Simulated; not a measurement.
Geometry relaxation, with input and output: SiH2O2F2 (part 1 of 2)

The run: geometry relaxation of SiH2O2F2. Method and program: HF/3-21G, RHF.

The geometry comes from this level: PBE0-D4/def2-TZVP. Figures and captions count atoms from 1; the log counts them from 0 in places.

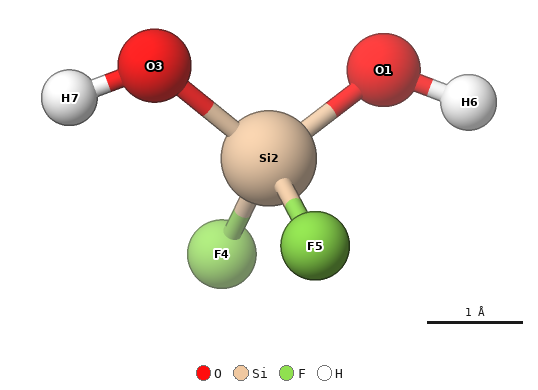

Fig. 1: The input geometry (ball-and-stick view, seen at a tilt; atoms are numbered from 1 in the order of the input). Bond lengths as drawn: F–Si 1.58 Å, H–O 0.96 Å and O–Si 1.61 Å.

### Input
```yaml
crystal:
  periodic: [false, false, false]
  atoms:
    - symbol: O
      position_ang: [-1.123000, 0.443800, 0.890500]
    - symbol: Si
      position_ang: [-0.011100, -0.018100, -0.177300]
    - symbol: O
      position_ang: [1.321200, -0.386600, 0.646700]
    - symbol: F
      position_ang: [-0.483500, -1.262700, -1.033600]
    - symbol: F
      position_ang: [0.238000, 1.131800, -1.236100]
    - symbol: H
      position_ang: [-1.829300, 1.022300, 0.602200]
    - symbol: H
      position_ang: [1.948900, -0.998500, 0.262000]
basis:
  gaussian: {orbitals: 3-21G.json}
hamiltonian: {xc: hf}
relax: {f_tol: 0.002}
output: {orbitals: {seedname: orbitals}}
```

Machine: 1 thread of Arm Neoverse V1, 24 GiB of memory available, shared host.

Command:
```bash
dft run molecule.yaml --threads 1 --pin off --max-ram 3480MiB --events-out events.jsonl --progress --plain --runs-dir runs
```

### Output
```
The last accepted step is kept in runs//last_step.txt (removed where the run ends without a failure and the disk answers)
Functional definition: HF
  name "HF"
  exchange = exact_x
  correlation = 0
572 factors; integrals over basis functions are off by at most 1.2e-4 eV
mean field evaluation 1: about -17289.2259 eV, gradient 4.5e1 eV
mean field evaluation 2: about -17289.3900 eV, gradient 4.6e1 eV
mean field evaluation 4: about -17292.7622 eV, gradient 1.7e0 eV
mean field evaluation 8: about -17292.7907 eV, gradient 2.3e-1 eV
mean field -17292.79077602 eV, -635.4983395441 hartree, gradient 2.2e-5 eV, S^2 0.000000; 0 other end points of the search recorded, 0 dependent functions left out
the calculation of the forces begins
reference -17292.79077602 eV, -635.4983395441 hartree; 25, 25 occupied and 28, 28 virtual orbitals, 572 factors
relax step   1: F+E_penalty+E_count = -17292.79077602 eV  Δ(F+E_penalty+E_count) = +0.000e0 eV  max|allowed force component| = 8.410e-1 eV/Å  Δτ_max = 0.0000 Å  (35 SCF iters, accepted)
these checks for a lower state are left out or cut short: starts, cluster_reference, orbital_swaps, neighbouring_geometries, increment
572 factors; integrals over basis functions are off by at most 1.2e-4 eV
mean field evaluation 16: about -17292.5890 eV, gradient 2.0e-2 eV
mean field -17292.90091423 eV, -635.5023870486 hartree, gradient 8.6e-6 eV, S^2 0.000000; 0 other end points of the search recorded, 0 dependent functions left out
[... from here on the field's lines of each further geometry are left out, up to the last ...]
relax step   2: F+E_penalty+E_count = -17292.90091423 eV  Δ(F+E_penalty+E_count) = -1.101e-1 eV  max|allowed force component| = 8.658e-1 eV/Å  Δτ_max = 0.0500 Å  (34 SCF iters, accepted)
relax step   3: F+E_penalty+E_count = -17292.96084557 eV  Δ(F+E_penalty+E_count) = -5.993e-2 eV  max|allowed force component| = 5.120e-1 eV/Å  Δτ_max = 0.0611 Å  (33 SCF iters, accepted)
relax step   4: F+E_penalty+E_count = -17292.99196136 eV  Δ(F+E_penalty+E_count) = -3.112e-2 eV  max|allowed force component| = 1.539e-1 eV/Å  Δτ_max = 0.0921 Å  (33 SCF iters, accepted)
relax step   5: F+E_penalty+E_count = -17292.98905999 eV  Δ(F+E_penalty+E_count) = +2.901e-3 eV  max|allowed force component| = 4.774e-1 eV/Å  Δτ_max = 0.0086 Å  (34 SCF iters, rejected (line search))
relax step   6: F+E_penalty+E_count = -17292.99378681 eV  Δ(F+E_penalty+E_count) = -1.825e-3 eV  max|allowed force component| = 7.858e-2 eV/Å  Δτ_max = 0.0042 Å  (34 SCF iters, accepted)
relax step   7: F+E_penalty+E_count = -17292.99497919 eV  Δ(F+E_penalty+E_count) = -1.192e-3 eV  max|allowed force component| = 2.058e-2 eV/Å  Δτ_max = 0.0079 Å  (34 SCF iters, accepted)
relax step   8: F+E_penalty+E_count = -17292.99589990 eV  Δ(F+E_penalty+E_count) = -9.207e-4 eV  max|allowed force component| = 1.581e-1 eV/Å  Δτ_max = 0.0258 Å  (33 SCF iters, accepted)
relax step   9: F+E_penalty+E_count = -17292.99732543 eV  Δ(F+E_penalty+E_count) = -1.426e-3 eV  max|allowed force component| = 1.783e-1 eV/Å  Δτ_max = 0.0284 Å  (34 SCF iters, accepted)
relax step  10: F+E_penalty+E_count = -17293.00067638 eV  Δ(F+E_penalty+E_count) = -3.351e-3 eV  max|allowed force component| = 5.576e-2 eV/Å  Δτ_max = 0.0521 Å  (33 SCF iters, accepted)
relax step  11: F+E_penalty+E_count = -17292.95100110 eV  Δ(F+E_penalty+E_count) = +4.968e-2 eV  max|allowed force component| = 1.267e0 eV/Å  Δτ_max = 0.1146 Å  (34 SCF iters, rejected (line search))
relax step  12: F+E_penalty+E_count = -17293.00062567 eV  Δ(F+E_penalty+E_count) = +5.071e-5 eV  max|allowed force component| = 3.315e-1 eV/Å  Δτ_max = 0.0501 Å  (33 SCF iters, rejected (line search))
relax step  13: F+E_penalty+E_count = -17293.00129652 eV  Δ(F+E_penalty+E_count) = -6.201e-4 eV  max|allowed force component| = 1.041e-2 eV/Å  Δτ_max = 0.0251 Å  (32 SCF iters, accepted)
relax step  14: F+E_penalty+E_count = -17293.00139640 eV  Δ(F+E_penalty+E_count) = -9.988e-5 eV  max|allowed force component| = 2.126e-2 eV/Å  Δτ_max = 0.0074 Å  (34 SCF iters, accepted)
relax step  15: F+E_penalty+E_count = -17293.00173476 eV  Δ(F+E_penalty+E_count) = -3.384e-4 eV  max|allowed force component| = 3.059e-3 eV/Å  Δτ_max = 0.0267 Å  (33 SCF iters, accepted)
relax step  16: F+E_penalty+E_count = -17292.99689016 eV  Δ(F+E_penalty+E_count) = +4.845e-3 eV  max|allowed force component| = 4.153e-1 eV/Å  Δτ_max = 0.0762 Å  (33 SCF iters, rejected (line search))
relax step  17: F+E_penalty+E_count = -17293.00176582 eV  Δ(F+E_penalty+E_count) = -3.106e-5 eV  max|allowed force component| = 1.193e-2 eV/Å  Δτ_max = 0.0061 Å  (33 SCF iters, accepted)
relax step  18: F+E_penalty+E_count = -17293.00181480 eV  Δ(F+E_penalty+E_count) = -4.898e-5 eV  max|allowed force component| = 3.096e-2 eV/Å  Δτ_max = 0.0178 Å  (33 SCF iters, accepted)
relax step  19: F+E_penalty+E_count = -17293.00165219 eV  Δ(F+E_penalty+E_count) = +1.626e-4 eV  max|allowed force component| = 6.303e-2 eV/Å  Δτ_max = 0.0076 Å  (33 SCF iters, rejected (line search))
relax step  20: F+E_penalty+E_count = -17293.00185223 eV  Δ(F+E_penalty+E_count) = -3.743e-5 eV  max|allowed force component| = 2.297e-3 eV/Å  Δτ_max = 0.0033 Å  (34 SCF iters, accepted)
relax step  21: F+E_penalty+E_count = -17293.00184936 eV  Δ(F+E_penalty+E_count) = +2.875e-6 eV  max|allowed force component| = 1.728e-2 eV/Å  Δτ_max = 0.0026 Å  (34 SCF iters, rejected (line search))
relax step  22: F+E_penalty+E_count = -17293.00185407 eV  Δ(F+E_penalty+E_count) = -1.832e-6 eV  max|allowed force component| = 3.249e-4 eV/Å  Δτ_max = 0.0013 Å  (34 SCF iters, accepted)
the calculation of the forces begins
reference -17293.00185543 eV, -635.5060965695 hartree; 25, 25 occupied and 28, 28 virtual orbitals, 572 factors
relax step  23: F+E_penalty+E_count = -17293.00185543 eV  Δ(F+E_penalty+E_count) = -1.365e-6 eV  max|allowed force component| = 8.631e-4 eV/Å  Δτ_max = 0.0026 Å  (33 SCF iters, accepted)
572 factors; integrals over basis functions are off by at most 1.4e-4 eV
mean field evaluation 224: about -17292.2910 eV, gradient 2.3e1 eV
```

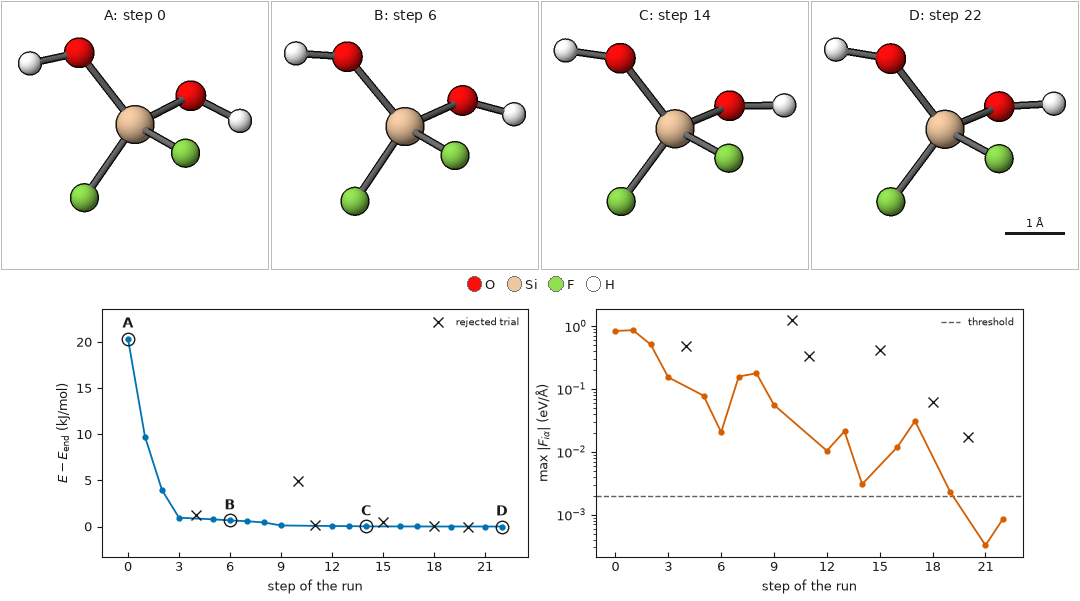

Fig. 2: Frames of the relaxation (ball-and-stick view, seen at a tilt) above the curves, on which the letters mark them (the first geometry is step 0 here and step 1 in the log).

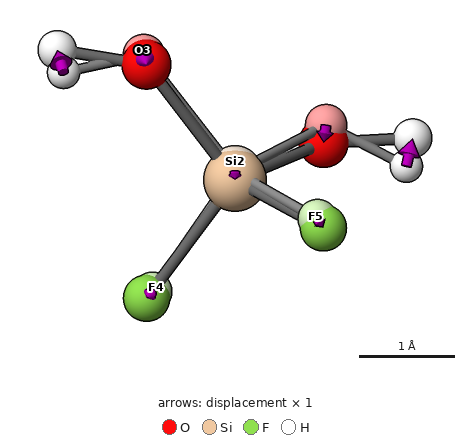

Fig. 3: Start (faint) and end (solid) with the displacements as pink arrows, at true length (ball-and-stick view, seen at a tilt). The two geometries are laid on each other by the best rigid fit. The energy falls by 20.4 kJ/mol in 22 geometry steps. The largest force component goes from 0.84 to 0.00086 eV/Å. The line search rejected the trial steps at points 4, 10, 11, 15, 18, 20 (counted from 0) and went back. The largest moves after the best rigid fit, 0.31 Å, are those of H6 and H7. By element the largest moves are H 0.31 Å, O 0.19 Å, F 0.11 Å, Si 0.09 Å. Among the contacts that change: Si2–F4 1.583 → 1.601 Å. Among the angles that change: Si2–O3–H7 118.9° → 135.5°, O1–Si2–O3 107.3° → 113.5°, O1–Si2–F4 112.2° → 109.7°. (Atoms are counted from 1 in the order of the input.)

```
mean field -17293.00185543 eV, -635.5060965695 hartree, gradient 9.8e-6 eV, S^2 0.000000; 1 other end points of the search recorded, 0 dependent functions left out
the calculation of the forces begins
reference -17293.00185543 eV, -635.5060965695 hartree; 25, 25 occupied and 28, 28 virtual orbitals, 572 factors
Total energy: -17293.00185543 eV, -635.5060965695 hartree
Atom 0 at    -1.217300     0.362199     0.745210 Å, force    -0.000805     0.000077     0.000020 eV/Å
Atom 1 at    -0.021569    -0.022573    -0.266672 Å, force     0.000124     0.000016     0.000863 eV/Å
Atom 2 at     1.378631    -0.320601     0.476531 Å, force     0.000764    -0.000059    -0.000173 eV/Å
Atom 3 at    -0.437035    -1.306809    -1.128071 Å, force    -0.000226    -0.000174    -0.000250 eV/Å
Atom 4 at     0.170699     1.166968    -1.321143 Å, force     0.000162     0.000148    -0.000299 eV/Å
Atom 5 at    -1.768435     1.127738     0.886818 Å, force     0.000296    -0.000189    -0.000107 eV/Å
Atom 6 at     1.956209    -1.074922     0.561728 Å, force    -0.000314     0.000181    -0.000056 eV/Å
Dipole moment:     0.035830     0.015206     0.307468 e Å
```

### Trajectory as extended XYZ (Å, eV, eV/Å), 23 frames, from step=1 to step=23
```
7
Properties=species:S:1:pos:R:3:forces:R:3 step=1 energy=-17292.79078
O    -1.1230    0.4438    0.8905   -0.8410   0.4854  -0.2034
Si   -0.0111   -0.0181   -0.1773    0.0954   0.0400   0.8285
O     1.3212   -0.3866    0.6467    0.7741  -0.5082  -0.3403
F    -0.4835   -1.2627   -1.0336   -0.2221  -0.6975  -0.5655
F     0.2380    1.1318   -1.2361    0.0791   0.6372  -0.6667
H    -1.8293    1.0223    0.6022   -0.5060   0.2110   0.5311
H     1.9489   -0.9985    0.2620    0.6206  -0.1679   0.4164
7
Properties=species:S:1:pos:R:3:forces:R:3 step=2 energy=-17292.90091
O    -1.1481    0.4575    0.8832   -0.3408   0.2912  -0.5414
Si   -0.0109   -0.0180   -0.1756    0.1001   0.0422   0.8658
O     1.3441   -0.4012    0.6352    0.2105  -0.3454  -0.5734
F    -0.4863   -1.2656   -1.0444   -0.1163  -0.3492  -0.2504
F     0.2383    1.1336   -1.2475    0.0522   0.3222  -0.3032
H    -1.8690    1.0413    0.6259   -0.1098  -0.0304   0.4224
H     1.9932   -1.0156    0.2776    0.2041   0.0694   0.3803
7
Properties=species:S:1:pos:R:3:forces:R:3 step=3 energy=-17292.96085
O    -1.1707    0.4700    0.8604    0.0638   0.0658  -0.5120
Si   -0.0112   -0.0181   -0.1774    0.0441   0.0188   0.3793
O     1.3610   -0.4161    0.6092   -0.1781  -0.1152  -0.4748
F    -0.4931   -1.2707   -1.0571    0.0055   0.0502   0.0781
F     0.2419    1.1373   -1.2618    0.0132  -0.0422   0.0817
H    -1.9081    1.0597    0.6690    0.1571  -0.1542   0.2167
H     2.0414   -1.0301    0.3121   -0.1055   0.1769   0.2310
7
Properties=species:S:1:pos:R:3:forces:R:3 step=4 energy=-17292.99196
O    -1.1581    0.4563    0.8218   -0.1509   0.1407  -0.1264
Si   -0.0156   -0.0200   -0.2154    0.0056   0.0022   0.0470
O     1.3397   -0.4061    0.5734    0.1192  -0.1539  -0.1434
F    -0.5213   -1.2666   -1.0891    0.0563   0.0392   0.0558
F     0.2621    1.1298   -1.2989   -0.0416  -0.0330   0.0708
H    -1.9032    1.0550    0.7608    0.1414  -0.1096   0.0378
H     2.0576   -1.0165    0.4017   -0.1301   0.1144   0.0584
7
Properties=species:S:1:pos:R:3:forces:R:3 step=5 energy=-17292.98906 accepted=F
O    -1.1619    0.4626    0.8174    0.4695  -0.3602  -0.0744
Si   -0.0151   -0.0198   -0.2114    0.0023   0.0013   0.0215
O     1.3425   -0.4128    0.5689   -0.4774   0.3561   0.0005
F    -0.5166   -1.2685   -1.0846    0.0296   0.0454   0.0519
F     0.2585    1.1322   -1.2936   -0.0164  -0.0400   0.0615
H    -1.8985    1.0519    0.7580   -0.4242   0.3461   0.0013
H     2.0523   -1.0135    0.3998    0.4166  -0.3489  -0.0622
7
Properties=species:S:1:pos:R:3:forces:R:3 step=6 energy=-17292.99379
O    -1.1595    0.4581    0.8183   -0.0264   0.0288  -0.0778
Si   -0.0155   -0.0200   -0.2143    0.0046   0.0019   0.0391
O     1.3403   -0.4082    0.5699    0.0082  -0.0365  -0.0786
F    -0.5196   -1.2662   -1.0875    0.0312  -0.0002   0.0287
F     0.2608    1.1296   -1.2969   -0.0238   0.0033   0.0350
H    -1.9026    1.0547    0.7620    0.0139  -0.0041   0.0258
H     2.0572   -1.0160    0.4030   -0.0076   0.0068   0.0277
```

The run behind this (7 atoms in its input) took 18 s (wall time) on one thread of Arm Neoverse V1. The machine was shared, and the program was a development build.
